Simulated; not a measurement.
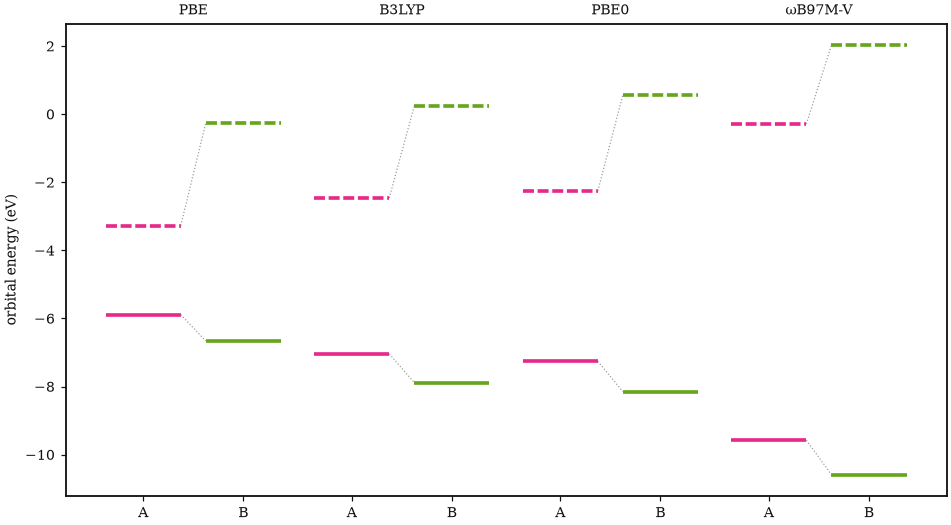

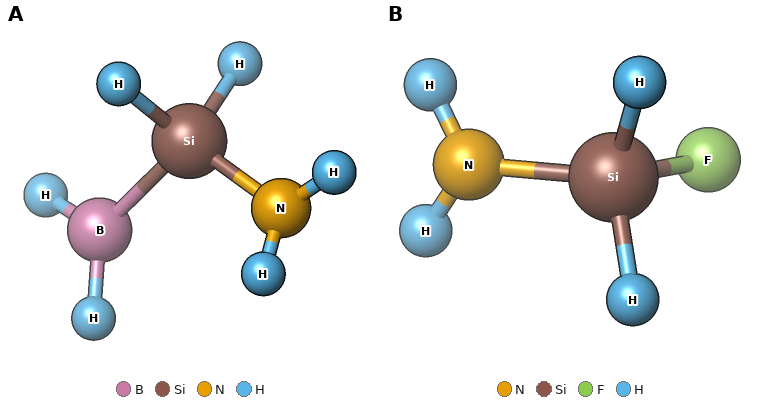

One change: A, BSiNH₆ (SMILES B[SiH2]N), becomes B, SiNH₄F (SMILES N[SiH2]F). BH₂ on Si is replaced by F. HOMO (solid) and LUMO (dashed) computed in def2-TZVPP at PBE0-D4/def2-TZVP geometries, both minima by their frequencies, gas phase. Empty levels above zero depend strongly on the basis.

> What does the change do to HOMO and LUMO?

PBE: the HOMO falls by 0.77 eV, the LUMO rises by 3.01 eV, and the separation goes from 2.62 to 6.40 eV. B3LYP: the HOMO falls by 0.85 eV, the LUMO rises by 2.70 eV, and the separation goes from 4.58 to 8.13 eV. PBE0: the HOMO falls by 0.89 eV, the LUMO rises by 2.82 eV, and the separation goes from 5.01 to 8.72 eV. ωB97M-V: the HOMO falls by 1.01 eV, the LUMO rises by 2.31 eV, and the separation goes from 9.29 to 12.61 eV.

> Do the functionals agree on the effect?

They agree on the direction for both levels; the HOMO shift lies between −1.01 and −0.77 eV and the LUMO shift between 2.31 and 3.01 eV, while the separations themselves differ by up to 6.7 eV between functionals.
